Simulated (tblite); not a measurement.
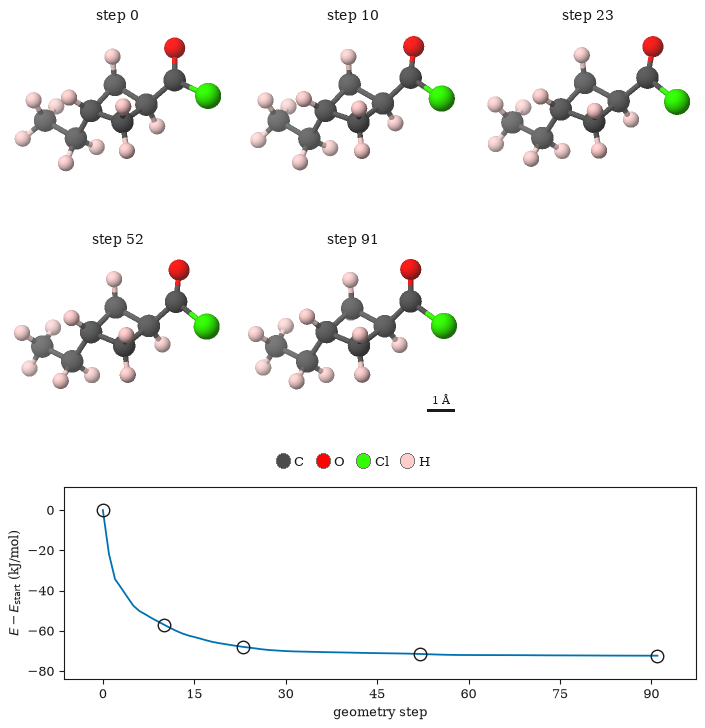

Frames of a relaxation of C7H11ClO, marked on the history of the run. A ball-and-stick model, seen at a tilt.

Computed with GFN2-xTB geometry optimisation, gas phase in tblite. 

What happens along the run?

The atom that moves furthest after the best rigid fit is an H atom (0.59 Å). By element the largest moves are H 0.59 Å, O 0.51 Å, Cl 0.25 Å, C 0.19 Å. Some distances before and after: C–O 1.243 → 1.183 Å, C–C 1.489 → 1.537 Å, C–H 1.134 → 1.087 Å, C–C 1.501 → 1.548 Å. Among the angles between lasting bonds that change: C–C–Cl 120.9° → 110.8°, C–C–O 119.5° → 129.5°, C–C–C 106.5° → 111.9°. Among other motions, torsion angles change about C–C by about 35°. After 91 geometry steps the energy has fallen by 72.3 kJ/mol. From step 0 to 10: O and H atoms move most (0.17 Å), energy −56.9 kJ/mol. From step 10 to 23: H atoms move most (0.25 Å), energy −11.1 kJ/mol. From step 23 to 52: an H atom moves most (0.21 Å), energy −3.54 kJ/mol. From step 52 to 91: the O atom moves most (0.22 Å), energy −0.85 kJ/mol.
